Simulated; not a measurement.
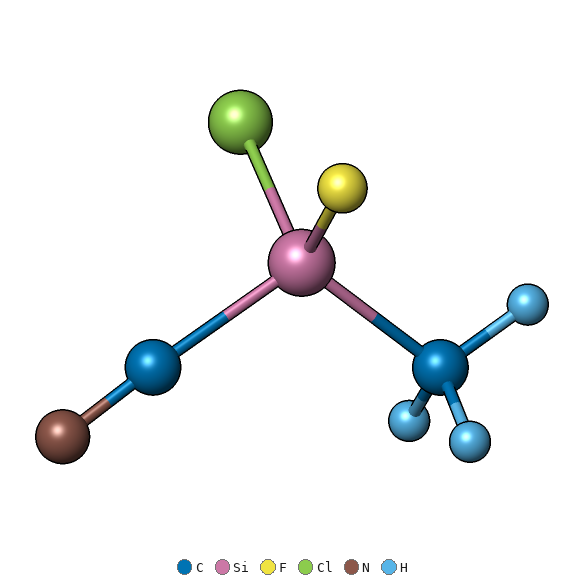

Harmonic vibrations computed with RKS PBE0-D4/def2-TZVP at a stationary point of the same level.

> How many imaginary frequencies does it have?

A minimum: no imaginary frequency, and the lowest mode lies at 113 cm⁻¹.

> How many vibrational modes are there, and where do they lie?

21 modes: 113, 129, 151, 194, 247, 258, 375, 391, 518, 624, 758, 805, 815, 944, 1290, 1437, 1439, 2342, 3059, 3149, 3152 cm⁻¹.

Timing: the PBE0-D4/def2-TZVP vibrational analysis behind this needed 1.8 min of wall time on one NVIDIA H100 GPU, with 2 threads of AMD EPYC 7R13. Shared host and GPU; development build.
